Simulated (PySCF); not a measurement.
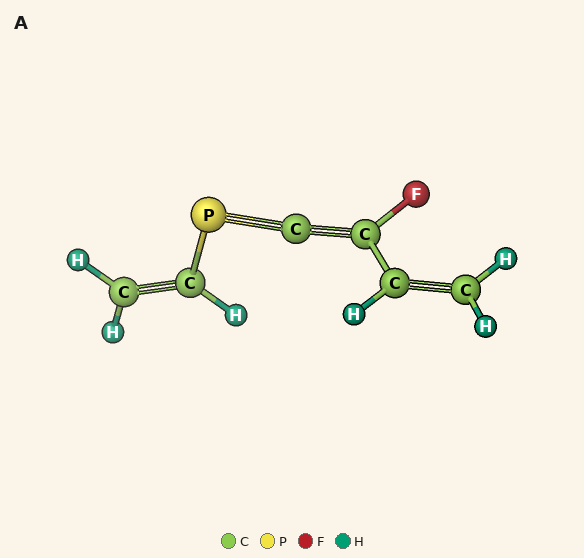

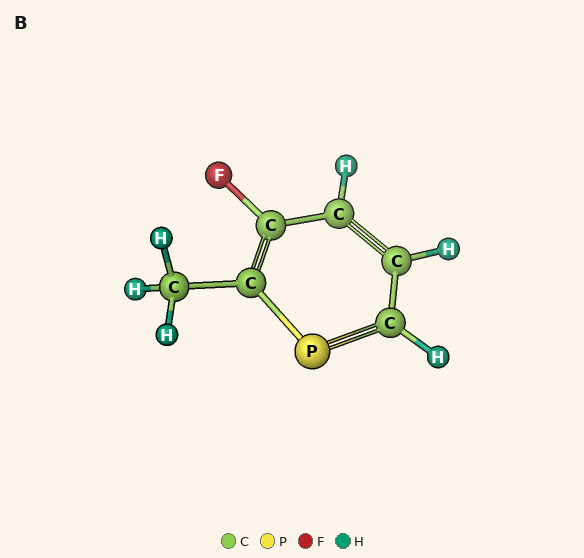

2 stationary structures of one formula. Geometries: GFN2-xTB. Electronic energies: PBE0/pcSseg-1 (PySCF 2.14.0), without zero-point energy. No frequency run is at hand to confirm each as a minimum. Each is one conformer, not always the lowest.

**Rank them by energy, lowest first.**

B is lowest; A lies 294.1 kJ/mol above it. A is `C=CP=C=C(F)C=C`, B is `Cc1pcccc1F`.

The geometry is semi-empirical. Around P such bond lengths and angles can be off by a tenth of an ångström or more and by several degrees, and values that hang on the shape move with them.

Cost: of two timed runs behind this (PBE0/pcSseg-1 NMR shielding; inputs of 14 atoms), the shorter needed 72 s of wall time and the longer 85 s, on one thread (processor not recorded).
